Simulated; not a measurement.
# C7H6N2 (SMILES Cc1ccc(C#N)cn1): what the fields show

| atom | x (Å) | y (Å) | z (Å) |
| --- | --- | --- | --- |
| C | -2.6501 | -0.8962 | -0.0865 |
| C | -1.5815 | 0.1524 | -0.1057 |
| C | -1.3291 | 0.9066 | -1.2635 |
| C | -0.3334 | 1.8682 | -1.2470 |
| C | 0.3954 | 2.0577 | -0.0637 |
| C | 1.4366 | 3.0332 | 0.0226 |
| C | 0.0714 | 1.2569 | 1.0413 |
| N | 2.2815 | 3.8238 | 0.0966 |
| N | -0.8831 | 0.3388 | 1.0173 |
| H | -3.6351 | -0.4602 | -0.3155 |
| H | -2.4541 | -1.6731 | -0.8422 |
| H | -2.6876 | -1.3635 | 0.9047 |
| H | -1.9159 | 0.7330 | -2.1681 |
| H | -0.1129 | 2.4708 | -2.1304 |
| H | 0.6217 | 1.3800 | 1.9805 |

Geometry: PBE0-D3(BJ)/def2-SVP.

Theory: isolated molecule in a Gaussian basis; Kohn-Sham density functional theory, functional PBE0.

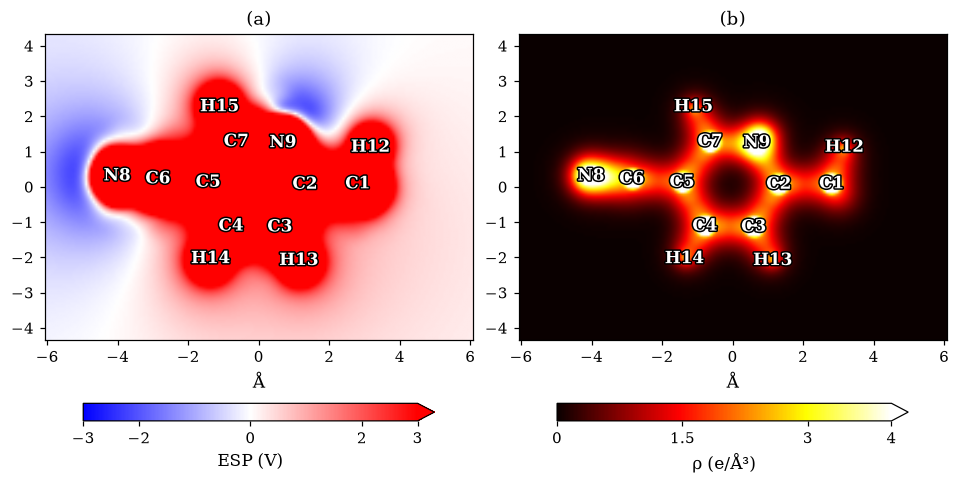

Figure 1. (a) electrostatic potential; (b) electron density on the plane of atoms N9, C7 and H15.

> What does the map show?

Atoms in the plane: C, N and H. C–N (1.16 Å): ρ is about 3.5 e/Å³ halfway. C–C (1.38 Å): ρ at the midpoint is about 2.1 e/Å³. C–H (1.09 Å): ρ at the midpoint is about 2 e/Å³. C–N (1.32 Å): ρ is about 2.5 e/Å³ halfway. C–C (1.43 Å): ρ is about 1.9 e/Å³ halfway. In this plane, outside the dense part of the molecule, the potential is most negative (−2.1 V) near N8.

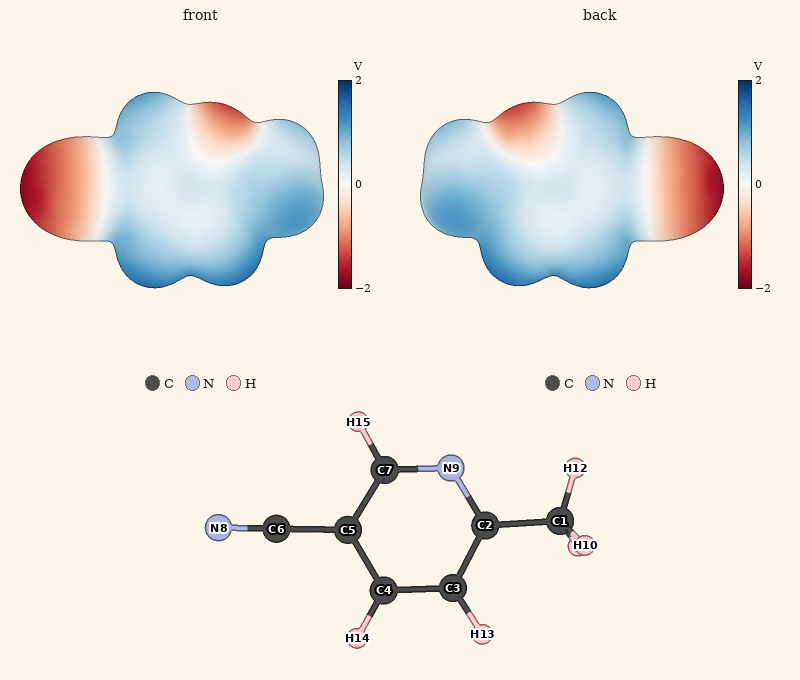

Figure 2. The molecular electrostatic potential painted on the density surface at 0.002 e/bohr³, seen from the front and from behind; the colour scale runs from red (negative) to blue (positive). The bare structure is drawn below in the same view.

> Where is the surface potential most negative and most positive?

The most negative region (about −1.8 V, or −42 kcal/mol for a unit charge) lies over N8, the most positive (about +1.5 V, or +35 kcal/mol for a unit charge) over H13 and H14. N8 is a likely acceptor of a hydrogen bond.

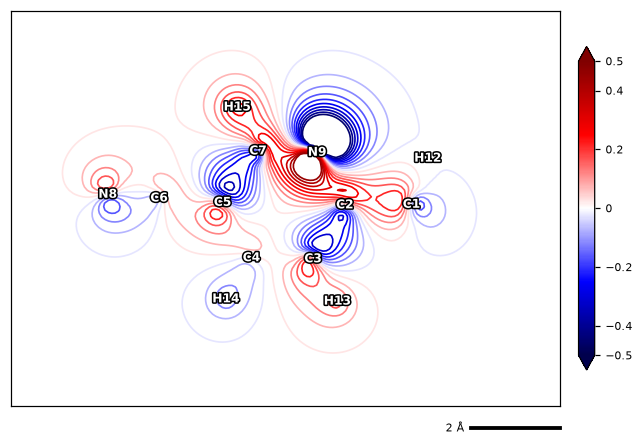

Figure 3. The HOMO−1 on the plane of atoms C4, C3 and H13 (values in Å⁻³ᐟ²; the overall sign is arbitrary).

> Describe this orbital and give its energy.

Its weight (Hirshfeld) is mainly on N9 (about 60 %), C7 (about 10 %) and C2 (about 10 %). Its energy is −8.01 eV.

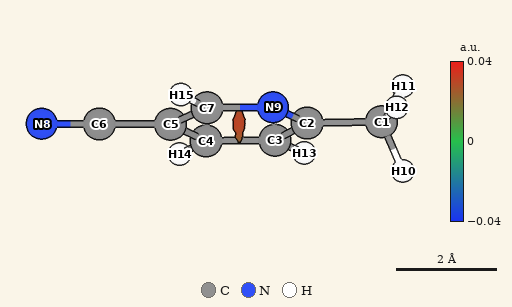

Figure 4. Non-covalent interaction (NCI) plot: the surface where the reduced density gradient is 0.4, for densities under 0.05 a.u., coloured by sign(λ₂)ρ; seen from one side.

> What holds or crowds the atoms apart from the covalent bonds?

Inside the ring or cage of C2, C3, C4, C5, C7 and N9: steric crowding (red).

Cost: the run behind this (15 atoms in its input) took 7.2 s of wall time on 4 threads of Arm Neoverse V1. Launch command: `dft run input.yaml --threads 4 --pin off --max-ram 7830MiB --events-out events.jsonl --progress --plain --runs-dir runs`. The host was shared, so the time is rough. The program was a development build.
